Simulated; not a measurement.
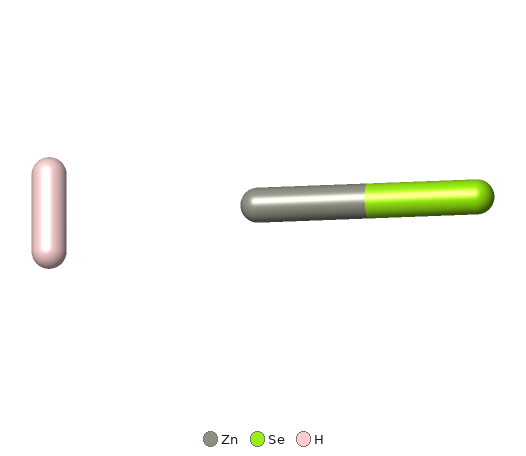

The computed structure is the end point of a PBE0-D4/def2-TZVP optimisation. No frequency run is at hand to confirm it as a minimum. Properties computed with RKS PBE0-D4/def2-TZVPP.

> Give the HOMO energy (Kohn–Sham orbital) at this level.

−5.92 eV.

> Give the LUMO energy (Kohn–Sham orbital) at this level.

−2.68 eV.

The PBE0-D4/def2-TZVPP run behind this (4 atoms in its input) took 1.9 s (wall time) on 2 threads of Arm Neoverse V2. The host was shared with other jobs. The program was a development build.
